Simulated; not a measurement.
# HfO₂: zone-centre modes as displacements

A single layer of HfO₂ with a hexagonal cell, 1.9 Å from its lowest to its highest nuclei; a = 3.196 Å in the plane. The arrows show how the atoms move in three of the vibrations at the zone centre; half a period later all arrows turn round. Modes computed with LDA by linear response (a plane-wave cutoff of 420 eV and 12 × 12 × 1 k-points).

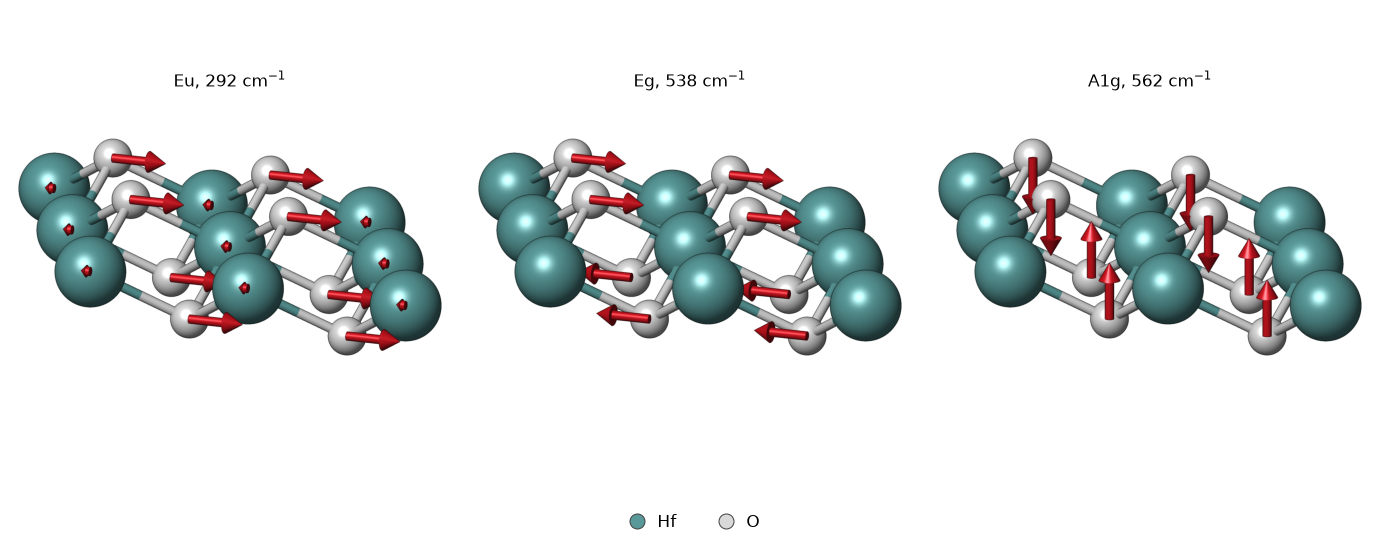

The Eu mode at 292 cm⁻¹ is twofold, so the motion can also point elsewhere; in it O has 85 % of the kinetic energy. It absorbs infrared light. The Eg mode at 538 cm⁻¹ is twofold, so the motion can also point elsewhere; in it only O atoms move. It is seen in Raman scattering. The A1g mode at 562 cm⁻¹: only O atoms move. It is seen in Raman scattering.

The run (DFPT phonons and Raman tensors, LDA, HfO2, 3 atoms, k-mesh 12×12×1, cutoff 420 eV) took 2.4 min on 8 threads of Arm Neoverse V2, shared host.
